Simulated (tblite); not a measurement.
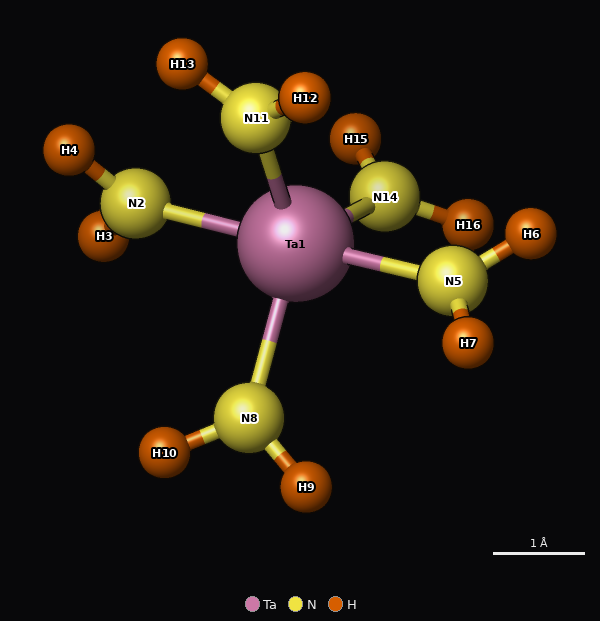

Figure 1. The structure as given in the input (ball-and-stick view, seen at a tilt; atoms are numbered from 1 in the order of the input). Sticks mark near contacts.

## Energy and gradient calculation, with input and output: TaN₅H₁₀

TaN₅H₁₀ (Ta(NH2)5), SMILES [NH2][Ta]([NH2])([NH2])([NH2])[NH2], computed with GFN2-xTB, R-SCC (tblite 0.8.0).

The geometry comes from this level: GFN2-xTB.

## The input (run.py)
```python
"""GFN2-xTB energy and gradient"""
import json
import numpy as np
from tblite.interface import Calculator
from tblite.interface import symbols_to_numbers

symbols = list(map(str, np.loadtxt("input.xyz", skiprows=2, usecols=0, dtype=str, ndmin=1)))
numbers = np.array(symbols_to_numbers(symbols))
positions = np.loadtxt("input.xyz", skiprows=2, usecols=(1, 2, 3), ndmin=2) / 0.52917721

calculator = Calculator("GFN2-xTB", numbers, positions, charge=0, uhf=0)
calculator.set("accuracy", 30)
result = calculator.singlepoint()

print(f"total energy: {result.get('energy') * 627.5095:.8f} kcal/mol")
eps = np.atleast_2d(result.get("orbital-energies")) * 27.211386
occ = np.atleast_2d(result.get("orbital-occupations"))
filled = occ.sum(axis=0) if eps.shape[0] == 1 else occ[0]
homo = np.nonzero(filled > 0.5)[0].max()
print(f"HOMO {eps[0, homo]:.4f} eV")
if homo + 1 < eps.shape[1]:
    print(f"LUMO {eps[0, homo + 1]:.4f} eV, gap {eps[0, homo + 1] - eps[0, homo]:.4f} eV")
mu = result.get("dipole") * 2.541746
print(f"Dipole moment: {np.linalg.norm(mu):.4f} D, components " + " ".join(f"{c:.4f}" for c in mu))
q = result.get("charges")
g = result.get("gradient")
print("atom     charge      dE/dx        dE/dy        dE/dz   (Eh/bohr)")
for i, s in enumerate(symbols):
    print(f"{s:<2}{i + 1:<3} {q[i]:9.4f} {g[i, 0]:12.7f} {g[i, 1]:12.7f} {g[i, 2]:12.7f}")
print(f"gradient norm {np.linalg.norm(g):.6f} Eh/bohr")
out = {k: np.asarray(result.get(k)).tolist() for k in ("energy", "gradient", "charges", "dipole", "orbital-energies", "orbital-occupations")}
out.update(symbols=symbols, positions=(positions * 0.529177210903).tolist())
json.dump(out, open("results.json", "w"))
```

## File input.xyz
```
16
start geometry
Ta     0.003110    -0.019260     0.004740
N     -0.034760     0.113140     2.005390
H      0.305470    -0.591880     2.653510
H     -0.353780     0.881820     2.586000
N      0.029870    -0.059480    -1.999770
H     -0.717190    -0.376710    -2.610790
H      0.727150     0.348860    -2.614830
N      2.020750    -0.029660    -0.028590
H      2.601280    -0.303080    -0.813000
H      2.641230     0.265190     0.716300
N     -1.039700     1.712280     0.002090
H     -1.305170     2.255740    -0.810570
H     -1.388100     2.205240     0.816100
N     -0.965170    -1.786430     0.030920
H     -1.572990    -2.130190     0.765100
H     -0.952000    -2.485570    -0.702580
```

Machine: 1 thread of Intel Xeon @ 2.50GHz (Skylake/Cascade Lake), 189 GiB of memory available, shared host.

Run as:
```bash
python run.py
```

## What the program printed
```
------------------------------------------------------------
  cycle        total energy    energy error   density error
------------------------------------------------------------
      1     -20.99044968939  -2.1199393E+01   2.8965012E-01
      2     -21.33210594030  -3.4165625E-01   1.2925866E-01
      3     -21.49319256399  -1.6108662E-01   1.1315408E-01
      4     -21.54156586069  -4.8373297E-02   5.1017305E-02
      5     -21.55099187895  -9.4260183E-03   1.1859894E-02
      6     -21.55102508920  -3.3210253E-05   7.2040294E-03
      7     -21.55103432322  -9.2340180E-06   2.6380364E-03
      8     -21.55104940709  -1.5083867E-05   7.3893371E-04
      9     -21.55105056052  -1.1534345E-06   1.2909329E-04
------------------------------------------------------------

 total:                                   0.014 sec
total energy: -13523.48896171 kcal/mol
HOMO -9.1160 eV
LUMO -6.5082 eV, gap 2.6079 eV
Dipole moment: 0.0716 D, components -0.0050 -0.0354 -0.0620
atom     charge      dE/dx        dE/dy        dE/dz   (Eh/bohr)
Ta1      0.9312   -0.0002116    0.0001997   -0.0000521
N 2     -0.5055    0.0000540    0.0001071   -0.0000910
H 3      0.1477    0.0000550   -0.0001481    0.0000790
H 4      0.1478   -0.0001061    0.0000167   -0.0000058
N 5     -0.5045    0.0001671   -0.0002043    0.0000759
H 6      0.1481   -0.0001447    0.0000289   -0.0000526
H 7      0.1481    0.0000282    0.0000898    0.0000087
N 8     -0.4842   -0.0000645   -0.0000528   -0.0000109
H 9      0.1565    0.0000617   -0.0000415   -0.0001046
H 10     0.1576    0.0001003    0.0000227    0.0001157
N 11    -0.4871    0.0000802   -0.0001312   -0.0000038
H 12     0.1566   -0.0000737   -0.0000414    0.0000039
H 13     0.1542   -0.0000057    0.0001176    0.0000532
N 14    -0.4826    0.0000450    0.0000152    0.0000319
H 15     0.1583   -0.0000083    0.0000560    0.0000314
H 16     0.1578    0.0000231   -0.0000344   -0.0000790
gradient norm 0.000610 Eh/bohr
```

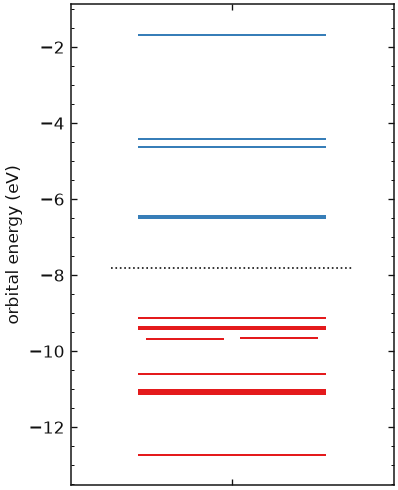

Figure 2. Orbital energies near the frontier; the dotted line parts filled from empty levels, and levels within 0.02 eV of each other stand side by side. Highest filled −9.12 eV, lowest empty −6.51 eV, 2.61 eV apart.

## Summary

- outcome: converged
- total energy: −21.551051 hartree
- basis functions: 39
- largest force: 0.015 eV/Å
- HOMO: −9.12 eV
- LUMO: −6.51 eV
- dipole moment: 0.07 D
- peak memory: 0.069 GiB

## Notes

Settings noted for this run: accuracy. These settings are looser than, or depart from, a standard set-up, so the numbers are not reference values for this system.

Cost: the tblite run behind this (16 atoms in its input) took 0.33 s of wall time on one thread of Intel Xeon at 2.5 GHz (Skylake/Cascade Lake). The machine was shared, so the time is rough.
